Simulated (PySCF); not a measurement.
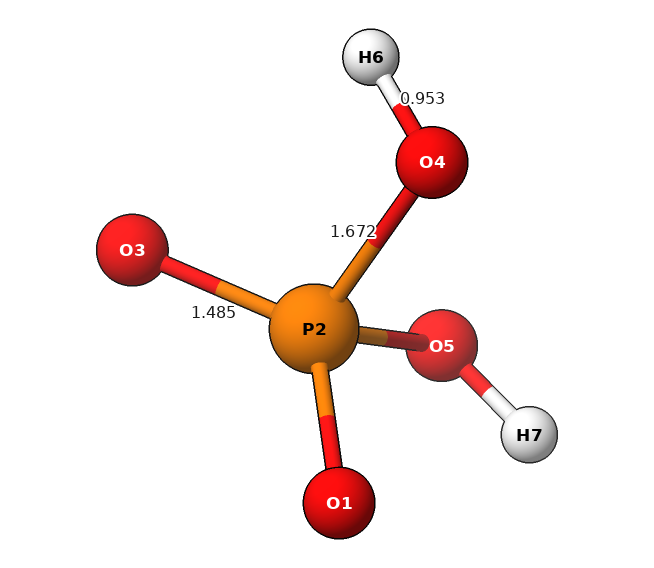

Bond lengths are marked in Å; every bond is drawn as one stick. The species has charge −1 and is a spin singlet. The computed structure is the end point of a GFN2-xTB optimisation. No frequency run is at hand to confirm it as a minimum.

**Which of the marked bonds are single, double, triple or aromatic?**

P2–O3 delocalised (between two orders); P2–O4 single; O4–H6 single. This is one Lewis structure.

**Write the SMILES.**

O=P([O-])(O)O

The PBE0/pcSseg-1 NMR shielding run behind this (7 atoms in its input) took 4.9 s of wall time on one thread (processor not recorded).
